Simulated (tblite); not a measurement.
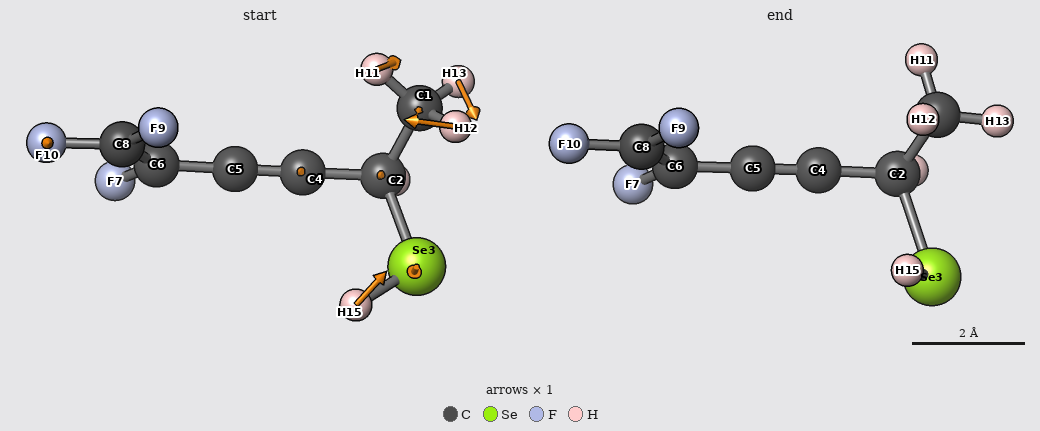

The structure of C₆H₅F₃Se before (left) and after (right) a relaxation, at one scale. The orange arrows give the displacements, at their true length.

A ball-and-stick model, seen face on.

These are results of GFN2-xTB geometry optimisation, gas phase in tblite 0.8.0, not measurements. 

> Describe what moved and what it gained.

The atom that moves furthest after the best rigid fit is an H atom (1.08 Å). By element the largest moves are H 1.08 Å, Se 0.50 Å, F 0.27 Å, C 0.18 Å. Among the contacts that change: C–Se 1.930 → 2.022 Å, H–Se 1.514 → 1.447 Å, C–H 1.144 → 1.088 Å, C–F 1.364 → 1.322 Å. Bond angles that change, for instance: C–Se–H 112.4° → 94.3°, C–C–F 115.7° → 125.9°, F–C–F 121.2° → 111.2°. Among other motions, groups turn about C–C by about 55°, C–Se by about 55°. Over 114 geometry steps the energy falls by 0.711 eV. Cost: 0.96 s on 1 thread of Intel(R) Xeon(R) Platinum 8488C (shared host).
